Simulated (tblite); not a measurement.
**Run report: CH4InOS, energy and gradient calculation**

CH4InOS, multiplicity 2, SMILES C[O][In][SH], computed with GFN1-xTB, R-SCC (tblite 0.8.0).

A bond length was changed on purpose from its optimised value.

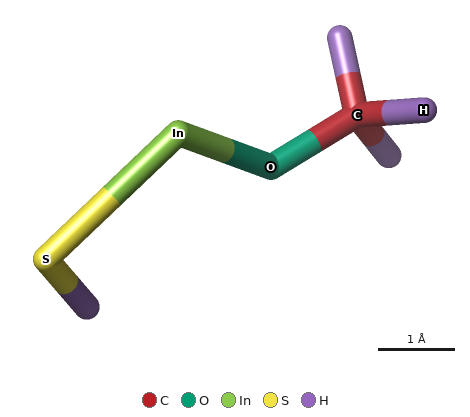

The structure (stick view, seen at a tilt). Sticks mark near contacts.

### The input (xtb_job.py)
```python
import json
import numpy as np
from ase import Atoms
from tblite.ase import TBLite
from ase.units import Hartree
from ase.units import Debye

molecule = Atoms(
    symbols=["C", "O", "In", "S", "H", "H", "H", "H"],
    positions=[
        [0.724810, 1.306490, -0.190777],
        [0.325310, -0.027410, -0.074877],
        [-1.517790, -0.799810, -0.292877],
        [-1.426590, -3.204410, 0.058423],
        [0.543110, 1.720590, -1.191377],
        [0.162100, 2.061600, 0.650700],
        [1.804510, 1.359490, -0.006477],
        [-0.101690, -3.106110, 0.278823],
    ],
)
start = molecule.get_positions()

molecule.calc = TBLite(method="GFN1-xTB", multiplicity=2, accuracy=0.1, verbosity=0)
print(f"Energy: {molecule.get_potential_energy() / Hartree:.6f} Eh")
print(f"Dipole: {np.linalg.norm(molecule.get_dipole_moment()) / Debye:.4f} D")
print("Charges:", np.round(molecule.get_charges(), 4))
print("Forces (eV/angstrom):")
for a, F in zip(molecule, molecule.get_forces()):
    print(f"{a.symbol:<2} {F[0]:11.6f} {F[1]:11.6f} {F[2]:11.6f}")
json.dump(dict(energy=molecule.get_potential_energy(), forces=molecule.get_forces().tolist(), dipole=molecule.get_dipole_moment().tolist(), charges=molecule.get_charges().tolist(),
               symbols=molecule.get_chemical_symbols(), start=start.tolist(), final=molecule.positions.tolist()), open("results.json", "w"))
```

Machine: 1 thread of Intel Xeon @ 2.50GHz (Skylake/Cascade Lake), 189 GiB of memory available, shared host.

Launch command:
```bash
python xtb_job.py
```

### What the program printed
```
Energy: -14.182139 Eh
Dipole: 2.6066 D
Charges: [ 0.2013 -0.5381  0.4156 -0.2076 -0.0027 -0.0277  0.0134  0.1457]
Forces (eV/angstrom):
C    -0.849530    1.101174    1.842334
O     1.415486    1.090376    0.193882
In   -2.167636    0.855556   -0.500442
S     0.792090   -1.489884    0.345840
H    -0.130352    0.108714    0.061028
H     1.363431   -1.797557   -2.024142
H     0.034959    0.194561    0.152287
H    -0.458448   -0.062941   -0.070787
```

### Results in brief

| quantity | value |
| --- | --- |
| outcome | converged |
| total energy | −14.182139 hartree |
| largest force | 3.031 eV/Å |
| dipole moment | 2.61 D |
| peak memory | 0.067 GiB |

The record of the run, not the program, notes: no spin polarisation.

Run time: the tblite run behind this (8 atoms in its input) took 0.29 s of wall time on one thread of Intel Xeon at 2.5 GHz (Skylake/Cascade Lake). The machine was shared, so the time is rough.
